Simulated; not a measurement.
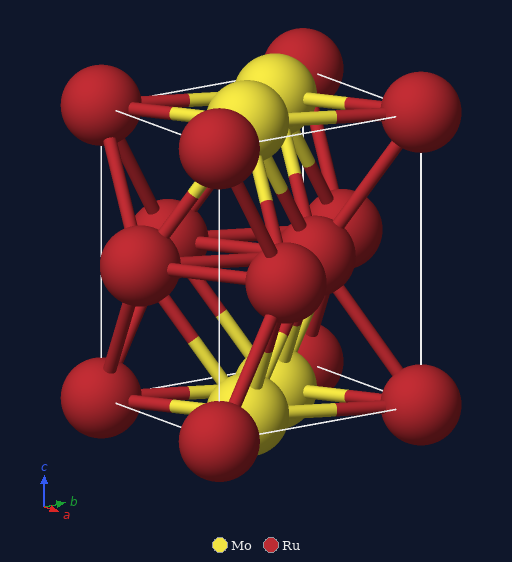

Ball-and-stick representation of a periodic structure, projected slightly off an axis. The outline marks the conventional unit cell.

MoRu2, space group P-62m (No. 189), a = 4.781 Å, b = 4.781 Å, c = 4.374 Å, α = 90.00°, β = 90.00°, γ = 120.00°. The model was built from a structure type filled with these elements by a generator (whether the compound takes this form wasn't checked). Earlier steps of the study, as a rule a relaxation of our own, may have changed the cell and positions, so they can lie some per cent off the listed ones. A calculation with the program used it as input.

This one geometry was computed with an electronic-structure code (DFT, plane waves, PAW) at three levels of theory: PBE, PBEsol and r2SCAN.

### Which level gives the highest pressure at this volume, and what does that say about its equilibrium volume?

Highest: PBE (0.0 GPa), which points to the largest equilibrium volume. Lowest, with the smallest volume: PBEsol (-9.5 GPa). Levels within 0.5 GPa of each other can't be told apart.

### How does the band gap change with the level of theory?

All levels give a metal.

### Collect the results in a table.

| level | cutoff (eV) | k-mesh of the run's cell | gap (eV) | pressure (GPa) |
| --- | --- | --- | --- | --- |
| PBE | 420 | 12×12×8 | metal | 0.0 |
| PBEsol | 420 | 12×12×8 | metal | -9.5 |
| r2SCAN | 500 | 12×12×8 | metal | -5.2 |

Gaps are taken on the k-mesh, the band path or extra points of each run.

Wall times with 6 atoms in the input: PBE single point, 36 s; PBEsol single point, 36 s; r2SCAN single point, 54 s. They ran on 4 threads of Intel Xeon Platinum 8375C (Ice Lake). Launch command: `dft run input.yaml --threads 4 --pin off --max-ram 8192MiB --backend cpu --events-out ev --progress --plain --runs-dir out`. The times give a sense of scale, and aren't a controlled comparison. The hosts were shared with other jobs. The program was a development build.
